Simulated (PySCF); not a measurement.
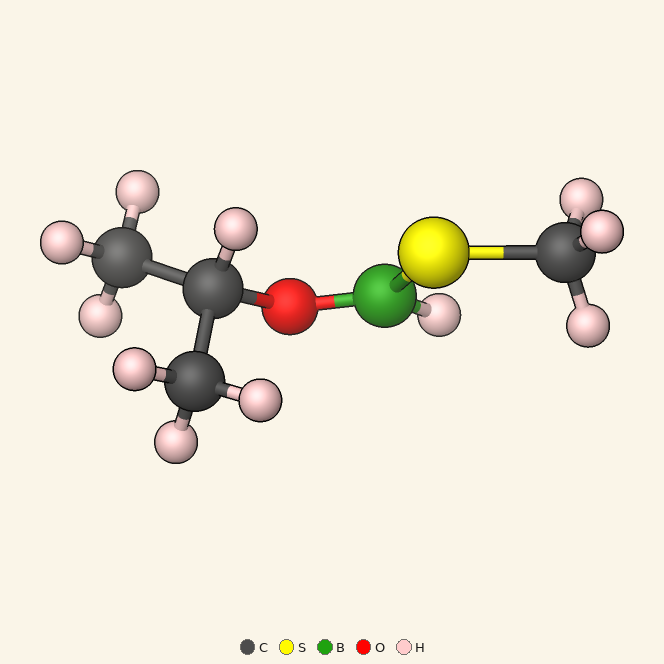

Computed geometry: GFN2-xTB optimisation. No frequency run is at hand to confirm it as a minimum. Properties computed with PBE0/pcSseg-1, gas phase (PySCF 2.14.0).

Predict the main results.

The species is C4H11BOS (`CSBOC(C)C`).
- dipole moment: 0.42 D
- HOMO energy (Kohn–Sham orbital): −7.07 eV
- LUMO energy (Kohn–Sham orbital): 0.25 eV
- HOMO–LUMO gap: 7.32 eV

The geometry is semi-empirical. Around B such bond lengths and angles can be off by a tenth of an ångström or more and by several degrees, and values that hang on the shape move with them.

Run time: the PBE0/pcSseg-1 NMR shielding run behind this (18 atoms in its input) needed 47 s on one thread of Arm Neoverse N1, with a peak memory of 0.82 GiB. The host was shared with other jobs.
